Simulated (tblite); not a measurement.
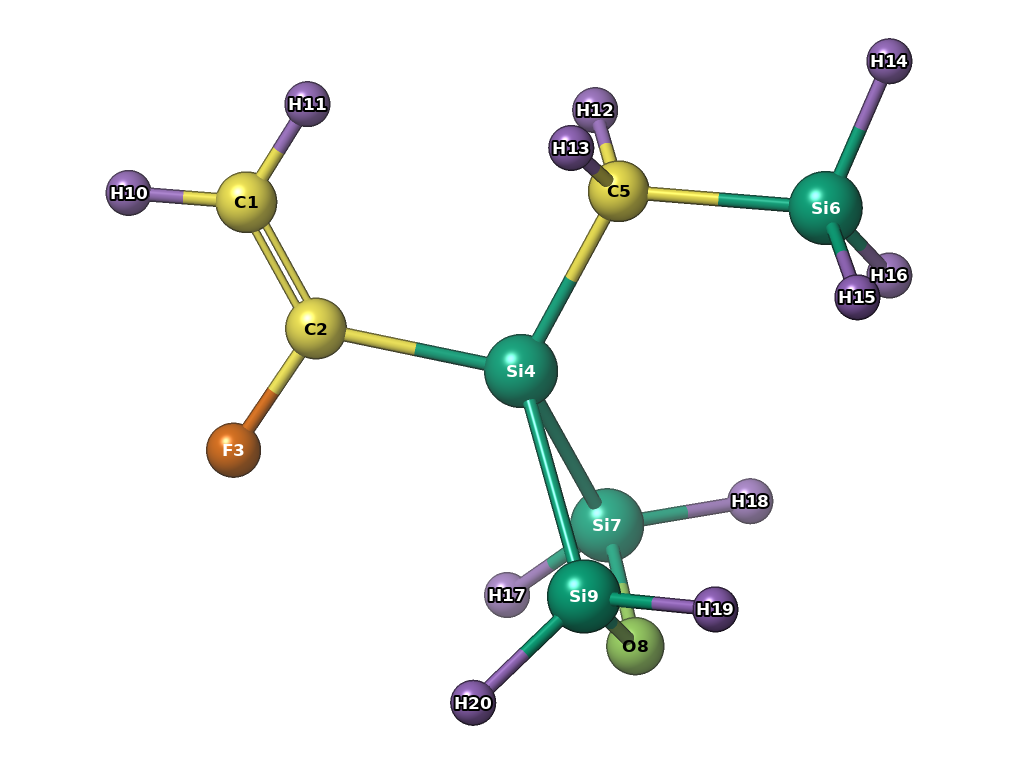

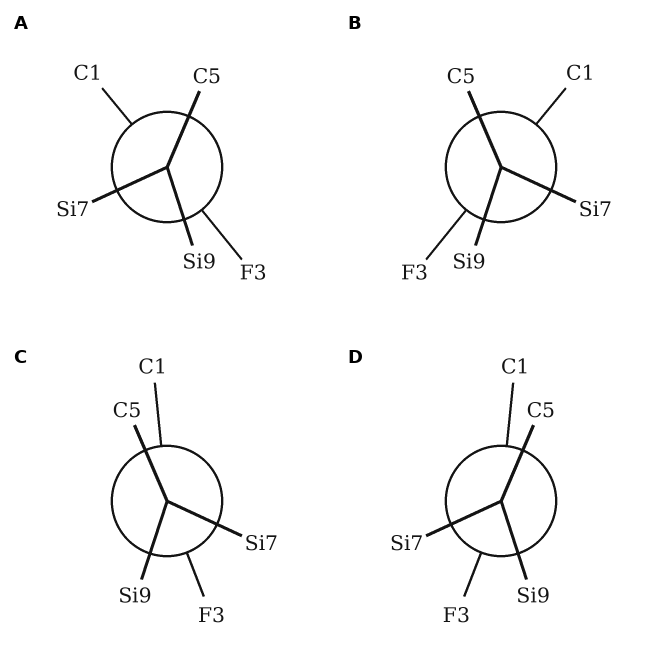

Depth is shown by fading: the farther an atom, the more it takes the colour of the background. Bonds that would overlap in a projection are set slightly apart. The geometry was computed by an optimisation with GFN2-xTB. A GFN2-xTB frequency run at this geometry shows a minimum.

Which Newman projection shows the view along Si4–C2, with Si4 in front?

C. The torsion angle Si7–Si4–C2–F3 is 44°, synclinal (gauche).

The GFN2-xTB harmonic vibrations run behind this (20 atoms in its input) took 2.3 s on one thread of Arm Neoverse N1, with a peak memory of 0.18 GiB. The host was shared, so the time is rough.
